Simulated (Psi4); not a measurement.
# Energy and gradient calculation of MgBrCl

System: MgBrCl.
Method: PBE0/def2-SVP, RKS (Psi4 1.11).

The geometry comes from this level: PBE0-D4/def2-TZVP.

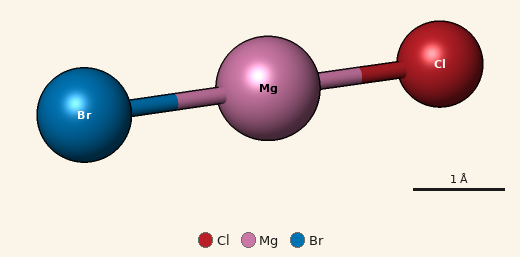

The structure (ball-and-stick view, seen at a tilt). Sticks mark near contacts.

**Input (calc.py)**
```python
import psi4

psi4.set_memory(1600000000)
psi4.set_num_threads(1)
psi4.set_output_file('brclmg.out', False)

mol = psi4.geometry("""
0 1
Cl     0.860600     1.907700     0.671400
Mg     0.013600     0.022500     0.010200
Br    -0.885000    -1.995100    -0.694800
units angstrom
symmetry c1
no_reorient
no_com
""")

options = {'basis': 'def2-SVP', 'reference': 'rks', 'puream': True, 'e_convergence': 1e-09, 'd_convergence': 1e-08, 'scf_type': 'pk', 'dft_radial_points': 99, 'dft_spherical_points': 590}
psi4.set_options(options)

e_tot, wfn = psi4.gradient("pbe0", return_wfn=True)
psi4.oeprop(wfn, "DIPOLE", "QUADRUPOLE", "MULLIKEN_CHARGES", title="PBE0")
print('gradient / Eh bohr^-1')
print(e_tot.np.round(6))
print(f'energy = {wfn.energy():.10f} Eh')
```

Run as:
```bash
python calc.py
```

**The program's output**
```
Psi4 1.11 release

gradient() will perform analytic gradient computation.

   => Loading Basis Set <=

    Name: DEF2-SVP
    Role: ORBITAL
    Keyword: BASIS

         ---------------------------------------------------------
                                   SCF
                              RKS Reference
                        1 Threads,   1525 MiB Core
         ---------------------------------------------------------

  ==> Geometry <==

    Molecular point group: c1
    Full point group: C1

    Geometry (in Angstrom), charge = 0, multiplicity = 1:

       Center              X                  Y                   Z               Mass
    ------------   -----------------  -----------------  -----------------  -----------------
         CL           0.860600000000     1.907700000000     0.671400000000    34.968852682000
         MG           0.013600000000     0.022500000000     0.010200000000    23.985041697000
         BR          -0.885000000000    -1.995100000000    -0.694800000000    78.918337600000

  Running in c1 symmetry.

  Rotational constants: A =   3227.92795  B =      0.02892  C =      0.02892 [cm^-1]
  Rotational constants: A = 96770845.45554  B =    866.89537  C =    866.88762 [MHz]
  Nuclear repulsion =  215.762851439816160

  Charge       = 0
  Multiplicity = 1
  Electrons    = 64
  Nalpha       = 32
  Nbeta        = 32

  ==> Algorithm <==

  SCF Algorithm Type is PK.
  DIIS enabled.
  MOM disabled.
  Fractional occupation disabled.
  Guess Type is SAD.
  Energy threshold   = 1.00e-09
  Density threshold  = 1.00e-08
  Integral threshold = 1.00e-12

  ==> Primary Basis <==

  Basis Set: DEF2-SVP
    Blend: DEF2-SVP
    Number of shells: 28
    Number of basis functions: 68
    Number of Cartesian functions: 73
    Spherical Harmonics?: true
    Max angular momentum: 2

  ==> DFT Potential <==

   => LibXC <=

    Version 7.1.2

   => Composite Functional: PBE0 <=

    PBE0 Hyb-GGA Exchange-Correlation Functional

    Deriv               =              1
    GGA                 =           TRUE
    Meta                =          FALSE

    Exchange Hybrid     =           TRUE
    MP2 Hybrid          =          FALSE

   => Exchange Functionals <=

    0.7500   Perdew, Burke & Ernzerhof

   => Exact (HF) Exchange <=

    0.2500               HF

   => Correlation Functionals <=

    1.0000   Perdew, Burke & Ernzerhof

   => LibXC Density Thresholds  <==

    XC_HYB_GGA_XC_PBEH:  1.00E-15

   => Molecular Quadrature <=

    Radial Scheme          =       TREUTLER
    Pruning Scheme         =           NONE
    Nuclear Scheme         =       TREUTLER

    Blocking Scheme        =         OCTREE
    BS radius alpha        =              1
    Pruning alpha          =              1
    Radial Points          =             99
    Spherical Points       =            590
    Total Points           =         166349
    Total Blocks           =           1402
    Max Points             =            256
    Max Functions          =             61
    Weights Tolerance      =       1.00E-15

  ==> Integral Setup <==

  Using in-core PK algorithm.
   Calculation information:
      Number of atoms:                   3
      Number of AO shells:              28
      Number of primitives:             66
      Number of atomic orbitals:        73
      Number of basis functions:        68

      Integral cutoff                 1.00e-12
      Number of threads:                 1

  Performing in-core PK
  Using 5506062 doubles for integral storage.
  We computed 60815 shell quartets total.
  Whereas there are 82621 unique shell quartets.

  ==> DiskJK: Disk-Based J/K Matrices <==

    J tasked:                  Yes
    K tasked:                  Yes
    wK tasked:                  No
    Memory [MiB]:              934
    Schwarz Cutoff:          1E-12

  Cached 100.0% of DFT collocation blocks in 0.205 [GiB].

  Minimum eigenvalue in the overlap matrix is 1.0540467307E-02.
  Reciprocal condition number of the overlap matrix is 3.2186707796E-03.
    Using symmetric orthogonalization.

  ==> Pre-Iterations <==

  SCF Guess: Superposition of Atomic Densities via on-the-fly atomic UHF (no occupation information).

   -------------------------
    Irrep   Nso     Nmo
   -------------------------
     A         68      68
   -------------------------
    Total      68      68
   -------------------------

  ==> Iterations <==

                        Total Energy        Delta E     RMS |[F,P]|

   @RKS iter SAD: -3231.68341644195289   -3.23168e+03   0.00000e+00
   @RKS iter   1: -3233.12196636840235   -1.43855e+00   2.06781e-02 DIIS/ADIIS
   @RKS iter   2: -3233.05320246406018    6.87639e-02   2.09487e-02 DIIS/ADIIS
   @RKS iter   3: -3233.49827172221239   -4.45069e-01   1.50276e-03 DIIS/ADIIS
   @RKS iter   4: -3233.50585352935605   -7.58181e-03   4.73841e-04 DIIS/ADIIS
   @RKS iter   5: -3233.50646761550888   -6.14086e-04   6.85752e-05 DIIS
   @RKS iter   6: -3233.50648028079740   -1.26653e-05   9.17524e-06 DIIS
   @RKS iter   7: -3233.50648048346557   -2.02668e-07   4.50809e-06 DIIS
   @RKS iter   8: -3233.50648053667601   -5.32104e-08   4.16976e-07 DIIS
   @RKS iter   9: -3233.50648053724126   -5.65251e-10   1.13980e-07 DIIS
   @RKS iter  10: -3233.50648053727627   -3.50155e-11   1.36723e-08 DIIS
   @RKS iter  11: -3233.50648053727718   -9.09495e-13   1.00172e-09 DIIS
  Energy and wave function converged.

  ==> Post-Iterations <==

   Electrons on quadrature grid:
      Ntotal   =   64.0000006172 ; deviation = 6.172e-07

    Orbital Energies [Eh]
    ---------------------

    Doubly Occupied:

       1A   -483.180027     2A   -101.656663     3A    -62.613718
       4A    -56.402053     5A    -56.400925     6A    -56.400925
       7A    -47.018444     8A     -9.507319     9A     -8.759035
      10A     -7.244399    11A     -7.241086    12A     -7.241086
      13A     -6.568547    14A     -6.563636    15A     -6.563636
      16A     -3.238593    17A     -2.655023    18A     -2.653490
      19A     -2.653490    20A     -2.649594    21A     -2.649593
      22A     -1.964127    23A     -1.964127    24A     -1.961367
      25A     -0.807219    26A     -0.770255    27A     -0.380272
      28A     -0.351900    29A     -0.330036    30A     -0.330036
      31A     -0.311432    32A     -0.311432

    Virtual:

      33A     -0.064770    34A     -0.009703    35A     -0.009701
      36A      0.066865    37A      0.085931    38A      0.139602
      39A      0.139602    40A      0.192258    41A      0.192258
      42A      0.234514    43A      0.234515    44A      0.280824
      45A      0.350914    46A      0.517155    47A      0.556118
      48A      0.556119    49A      0.583836    50A      0.583836
      51A      0.625910    52A      0.739713    53A      0.739728
      54A      0.748252    55A      0.811707    56A      0.811707
      57A      0.819344    58A      0.831634    59A      0.831635
      60A      1.003186    61A      1.064928    62A      1.064932
      63A      1.296990    64A      3.462479    65A      3.462482
      66A      3.518481    67A      3.518483    68A      3.630339

    Final Occupation by Irrep:
              A
    DOCC [    32 ]
    NA   [    32 ]
    NB   [    32 ]

  @RKS Final Energy: -3233.50648053727718

   => Energetics <=

    Nuclear Repulsion Energy =            215.7628514398161599
    One-Electron Energy =               -4928.1135646774737324
    Two-Electron Energy =                1581.1458655239157451
    DFT Exchange-Correlation Energy =    -102.3016328235358827
    Empirical Dispersion Energy =           0.0000000000000000
    VV10 Nonlocal Energy =                  0.0000000000000000
    Total Energy =                      -3233.5064805372771843

Computation Completed

Properties will be evaluated at   0.000000,   0.000000,   0.000000 [a0]

Properties computed using the SCF density matrix

 Multipole Moments:

 ------------------------------------------------------------------------------------
     Multipole            Electronic (a.u.)      Nuclear  (a.u.)        Total (a.u.)
 ------------------------------------------------------------------------------------

 L = 1.  Multiply by 2.5417464519 to convert [e a0] to [Debye]
 Dipole X            :         30.5472622          -30.5787923           -0.0315301
 Dipole Y            :         70.1054700          -70.1609957           -0.0555257
 Dipole Z            :         24.1324255          -24.1541014           -0.0216759
 Magnitude           :                                                    0.0674322

 ------------------------------------------------------------------------------------

	total time  =          5 seconds =       0.08 minutes

         ------------------------------------------------------------
                                   SCF GRAD
         ------------------------------------------------------------

  ==> Geometry <==

    Molecular point group: c1
    Full point group: C1

    Geometry (in Angstrom), charge = 0, multiplicity = 1:

       Center              X                  Y                   Z               Mass
    ------------   -----------------  -----------------  -----------------  -----------------
         CL           0.860600000000     1.907700000000     0.671400000000    34.968852682000
         MG           0.013600000000     0.022500000000     0.010200000000    23.985041697000
         BR          -0.885000000000    -1.995100000000    -0.694800000000    78.918337600000

  Nuclear repulsion =  215.762851439816160

  ==> Basis Set <==

  Basis Set: DEF2-SVP
    Blend: DEF2-SVP
    Number of shells: 28
    Number of basis functions: 68
    Number of Cartesian functions: 73
    Spherical Harmonics?: true
    Max angular momentum: 2

  ==> DirectJKGrad: Integral-Direct SCF Gradients <==

    Gradient:                    1
    J tasked:                  Yes
    K tasked:                  Yes
    wK tasked:                  No
    Integrals threads:           1
    Schwarz Cutoff:          1E-12

  ==> DFT Potential <==

   => LibXC <=

    Version 7.1.2

   => Composite Functional: PBE0 <=

    PBE0 Hyb-GGA Exchange-Correlation Functional

    Deriv               =              1
    GGA                 =           TRUE
    Meta                =          FALSE

    Exchange Hybrid     =           TRUE
    MP2 Hybrid          =          FALSE

   => Exchange Functionals <=

    0.7500   Perdew, Burke & Ernzerhof

   => Exact (HF) Exchange <=

    0.2500               HF

   => Correlation Functionals <=

    1.0000   Perdew, Burke & Ernzerhof

   => LibXC Density Thresholds  <==

    XC_HYB_GGA_XC_PBEH:  1.00E-15

   => Molecular Quadrature <=

    Radial Scheme          =       TREUTLER
    Pruning Scheme         =           NONE
    Nuclear Scheme         =       TREUTLER

    Blocking Scheme        =         OCTREE
    BS radius alpha        =              1
    Pruning alpha          =              1
    Radial Points          =             99
    Spherical Points       =            590
    Total Points           =         166349
    Total Blocks           =           1402
    Max Points             =            256
    Max Functions          =             61
    Weights Tolerance      =       1.00E-15

  -Total Gradient:
     Atom            X                  Y                   Z
    ------   -----------------  -----------------  -----------------
       1       -0.002616305275    -0.005898583993    -0.002057498408
       2        0.000730938847     0.001735023347     0.000592281030
       3        0.001880604928     0.004148648824     0.001460635230

	total time  =          3 seconds =       0.05 minutes

Properties will be evaluated at   0.000000,   0.000000,   0.000000 [a0]

Properties computed using the PBE0 density matrix

 Multipole Moments:

 ------------------------------------------------------------------------------------
     Multipole            Electronic (a.u.)      Nuclear  (a.u.)        Total (a.u.)
 ------------------------------------------------------------------------------------

 L = 1.  Multiply by 2.5417464519 to convert [e a0] to [Debye]
 Dipole X            :         30.5472622          -30.5787923           -0.0315301
 Dipole Y            :         70.1054700          -70.1609957           -0.0555257
 Dipole Z            :         24.1324255          -24.1541014           -0.0216759
 Magnitude           :                                                    0.0674322

 L = 2.  Multiply by 1.3450342976 to convert [e a0^2] to [Debye ang]
 Quadrupole XX       :       -173.8581588          142.8634648          -30.9946940
 Quadrupole XY       :       -324.0962240          320.3671074           -3.7291166
 Quadrupole XZ       :       -113.2438633          111.9379229           -1.3059404
 Quadrupole YY       :       -756.1165874          718.4601878          -37.6563996
 Quadrupole YZ       :       -253.9407899          251.0233671           -2.9174227
 Quadrupole ZZ       :       -118.0546011           87.7075670          -30.3470341
 Traceless XX        :        175.4849570         -173.4802751            2.0046819
 Traceless YY        :       -406.7734716          402.1164480           -4.6570237
 Traceless ZZ        :        231.2885147         -228.6361729            2.6523418

 ------------------------------------------------------------------------------------
  Mulliken Charges: (a.u.)
   Center  Symbol    Alpha    Beta     Spin     Total
       1    CL     8.65103  8.65103  0.00000 -0.30205
       2    MG     5.70680  5.70680  0.00000  0.58639
       3    BR    17.64217 17.64217  0.00000 -0.28434

   Total alpha = 32.00000, Total beta = 32.00000, Total charge =  0.00000
```

**Standard output**
```
gradient / Eh bohr^-1
[[-0.002616 -0.005899 -0.002057]
 [ 0.000731  0.001735  0.000592]
 [ 0.001881  0.004149  0.001461]]
energy = -3233.5064805373 Eh
```

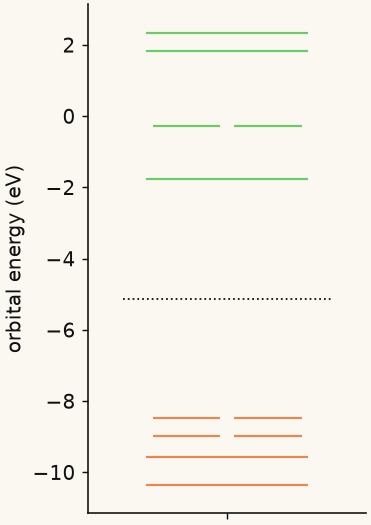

Orbital energies near the frontier; the dotted line parts filled from empty levels, and levels within 0.02 eV of each other stand side by side. Highest filled −8.47 eV, lowest empty −1.76 eV, 6.71 eV apart.

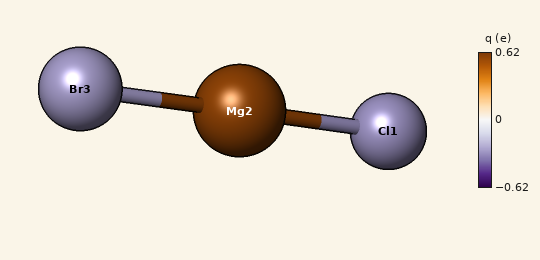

Mulliken charges, as the colour of each atom (ball-and-stick view, seen at a tilt; atoms are numbered from 1 in the order of the input). By element: Cl −0.30, Mg +0.59 and Br −0.28 e.

**Summary**

```tsv
quantity	value
outcome	converged
total energy	−3233.506481 hartree
basis functions	68
largest force	0.348 eV/Å
HOMO	−8.47 eV
LUMO	−1.76 eV
dipole moment	0.17 D
hardware	1 thread of AMD EPYC (Zen 3), 16 GiB of memory available, shared host
wall time	9.9 s
peak memory	0.47 GiB
```
